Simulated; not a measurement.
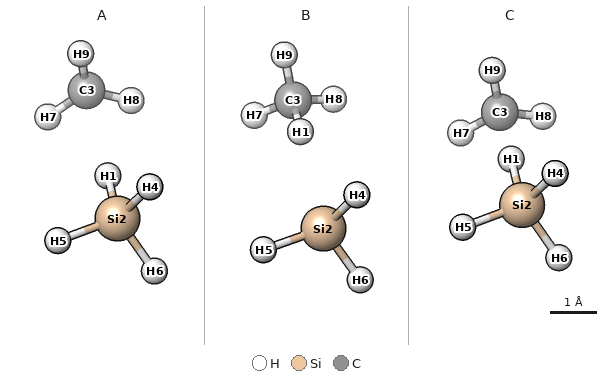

Three geometries of CH7Si (multiplicity 2): a saddle point and the two relaxed ends that it joins, in shuffled order. A ball-and-stick model, seen from a free direction. Sticks join atoms that are closer than about 1.2 times the sum of their covalent radii (a little more with hydrogen).

Stationary points at PBE0-D4/def2-TZVP, single-point energies with CCSD(T)/CBS (def2-TZVPP where no basis is named). The energies are electronic, without zero-point or thermal terms, and both ends are the relaxed geometries reached downhill from the saddle, with any fragments still in contact. CCSD(T)/CBS stands for a frozen-core estimate: MP2 correlation extrapolated from def2-TZVPP and def2-QZVPP, CCSD(T) minus MP2 from the smaller set.

Question: Which frame is the transition state, what reaction does it lead through, and what barrier is to be expected?

Answer: Frame C is the saddle point. Counted by bonded pieces, A holds CH₃ + SiH₄ and B holds CH₄ + SiH₃. From A over the saddle to B, a bond forms: H1–C3 (2.97 → 1.63 → 1.09 Å). A bond breaks: H1–Si2 (1.49 → 1.60 → 3.37 Å). The saddle has one imaginary mode, 795i cm⁻¹. The end A keeps a soft imaginary mode of 22i cm⁻¹, so it isn't quite a minimum. The end B keeps a soft imaginary mode of 36i cm⁻¹, so it isn't quite a minimum. With CCSD(T)/CBS the barrier is 8.8 kcal/mol from A and 24.5 kcal/mol from B, and B lies 15.7 kcal/mol below A. By Pauling bond orders of the changing bonds the saddle lies closer to A, the higher end, as Hammond's postulate suggests.

Time and hardware: 3 of the runs behind this (PBE0-D4/def2-TZVP vibrational analysis; inputs of 9 atoms) took 24 to 27 s of wall time each, on 2 threads of AMD EPYC 9R45. Launch command: `dft run in.yaml --threads 2 --pin off --events-out ev --progress --plain --max-ram 4352MiB`. The hosts were shared with other jobs. The program was a development build.
